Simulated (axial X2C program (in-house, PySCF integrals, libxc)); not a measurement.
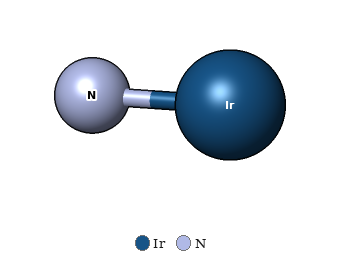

Fig. 1: The molecule at the reference distance of 1.576 Å.

**IrN⁺: relativistic diatomic calculation**

- system: IrN⁺, single determinant with M_S = 1/2 and |Λ| = 2 (not the lowest found).
- method: PBE0, spin-free X2C-1e, Ir dyall-cv3z, N dyall-av3z (cores contracted) (axial X2C program (in-house, PySCF integrals, libxc))

### Outcome

- outcome: not converged in a step after the SCF shown
- largest ⟨S²⟩ along the curve: 0.80
- hardware: 1 thread of Arm Neoverse V1, 24 GiB of memory available, shared host
- wall time: 8.7 s
- peak memory: 0.88 GiB

### Diagnosis

The SCF whose log is shown converged, but a later step did not. The run therefore gave no full result.

### Input file
```
{"zs": [77, 7], "q": 1, "bas": ["dyall-cv3z", "dyall-av3z"], "levels": ["PBE0", "HF", "PBE50"], "cc": true, "r0": 1.75, "thr": -2.0, "nmax": 90, "npts": 10, "nst": 2, "ntry": 6}
```

The line is the task of a batch: nuclear charges, charge, bases, the levels to run, a first guess of the distance and further settings. This report covers PBE0 without spin-orbit coupling. The log is that of the reference distance 1.576 Å, started from orbitals converged before.

Launched within a batch (the task file carries these settings):
```bash
python <driver script> task.json out
```

### The program's output
```
spin-free X2C-1e  PBE0
basis functions 235  fitting functions 1171  grid points 5075
iter        total energy     max residual
   1     -17883.876030858     5.51e-05
   2     -17883.876030893     3.60e-05
   3     -17883.876030902     2.56e-05
   4     -17883.876030908     6.53e-06
converged
one-electron -24852.03346149  Coulomb 7146.40491882  exact exchange -88.38821706  xc functional -270.84056348  nuclear repulsion 180.98129231
```

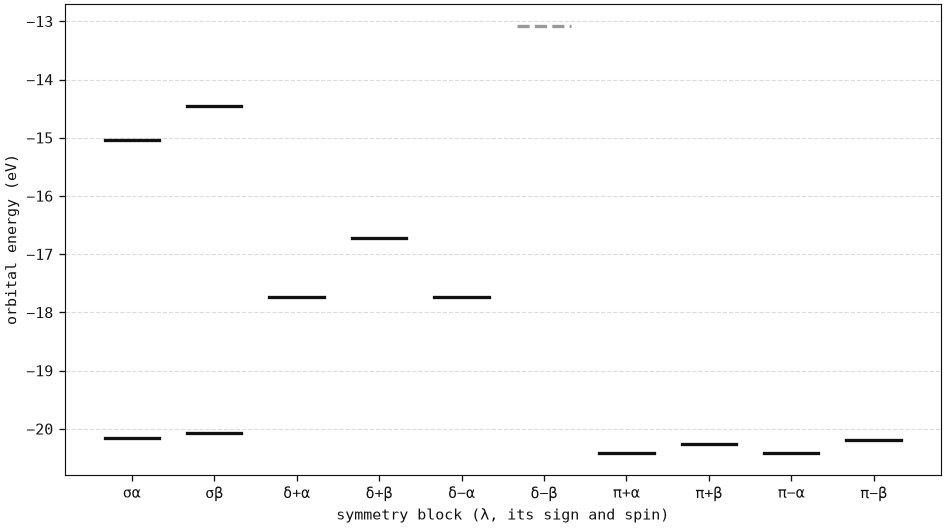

Fig. 2: Orbital energies near the frontier at 1.58 Å, filled (solid) and empty (dashed); a label such as π−α means λ = −1 and α spin. The highest filled orbital (σβ; 43 % Ir s, 26 % N p) lies at −14.45 eV, the lowest empty one (δ−β; 96 % Ir d) at −13.07 eV.
